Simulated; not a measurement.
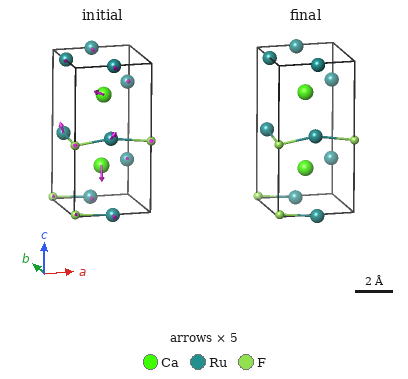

The structure of a crystal of CaRu₃F (a generated structure, set up in P1) (coarse preliminary run) before (left) and after (right) a relaxation, at one scale. The purple arrows give the displacements (the part carried along by the change of the cell is left out), magnified 5 times.

Style: ball-and-stick. Shown: the cell of the calculation, slightly off an axis.

Computed with an electronic-structure code, DFT PBE, scalar-relativistic, plane waves, PAW.

Input
```yaml
crystal:
  lattice:
    - [-0.0261059223, 4.3918290351, -0.004555903]
    - [-0.0623707172, -0.004555903, 4.3222092158]
    - [8.5553430535, -0.0522118447, -0.1247414344]
  atoms:
    - { symbol: Ca, position: [0.5022958555, 0.5079004157, 0.2679851647] }
    - { symbol: Ca, position: [0.511690227, 0.468870508, 0.7473929648] }
    - { symbol: Ru, position: [-0.0285675996, -0.0403971333, 0.2397594222] }
    - { symbol: Ru, position: [-0.0253956747, -0.0216440564, 0.7581689335] }
    - { symbol: Ru, position: [0.4772291519, 0.0112784, 0.5085295781] }
    - { symbol: Ru, position: [0.5069142524, 0.0037247055, -0.0030102639] }
    - { symbol: Ru, position: [0.0120552452, 0.5500614039, 0.4966112263] }
    - { symbol: Ru, position: [1.0234467276, 0.5010807866, -0.0052226951] }
    - { symbol: F, position: [1.0142282926, 1.0052540075, 0.0127151311] }
    - { symbol: F, position: [1.0061035221, 0.0138709625, 0.4770705381] }
basis:
  ecutwfc: 420
kpoints:
  mp_grid: { grid: [6, 6, 4] }
hamiltonian:
  xc: pbe
scf:
  occupations: { method: gaussian, width: 0.2 }
  lower_state_search: "off"
output:
  forces: true
  stress: true
  eigenvalues: true
relax:
  adjacent_minimum: "off"
  f_tol: 0.025
  max_steps: 60
  cell: { stress_tol: 0.25 }
```

Run as
```bash
dft run input.yaml --threads 1 --pin off --max-ram 2048MiB --backend cpu --events-out ev --progress --plain --runs-dir out
```

Q: Summarise the run.

A: The run was cut off at its time limit before the relaxation converged, so the last structure is only a point on the way. The energy falls by 48.8 meV per atom in 1 geometry step. Largest force component: 1.1 eV/Å at the start, 1.2 eV/Å at the end. Pressure: 1.80 GPa at the start and 0.65 GPa at the end. Ca1 moves most relative to the cell: 0.20 Å along [−1 −3 −2]. By element the largest moves are Ca 0.20 Å, Ru 0.13 Å, F 0.05 Å. Cell: a 4.392 → 4.370 Å (−0.5 %), b 4.323 → 4.307 Å (−0.4 %), c 8.556 → 8.664 Å (+1.3 %), α 91.7° → 91.0°, β 90.7° → 90.9°, γ 90.1° → 89.1°. Volume +0.4 %. Near-neighbour distances that change, for instance: Ca1–Ru5 2.955 → 3.197 Å, Ca1–Ru7 2.929 → 3.161 Å, Ca2–Ru4 3.231 → 3.004 Å, Ca1–Ru7 (another image) 2.957 → 3.168 Å. Among the angles between lasting bonds that change: Ru7–F10–Ru7 171.0° → 163.5°, F10–Ru7–F10 171.0° → 163.5°, F10–Ru5–F10 165.9° → 159.4°. The space group stays P1 (No. 1).

Cost: the PBE cell relaxation behind this (10 atoms in its input) was stopped at its time limit after 4.4 min of wall time on one thread of Intel Xeon Platinum 8259CL (Skylake/Cascade Lake), with a peak memory of 0.92 GiB. The host was shared with other jobs. The program was a development build.
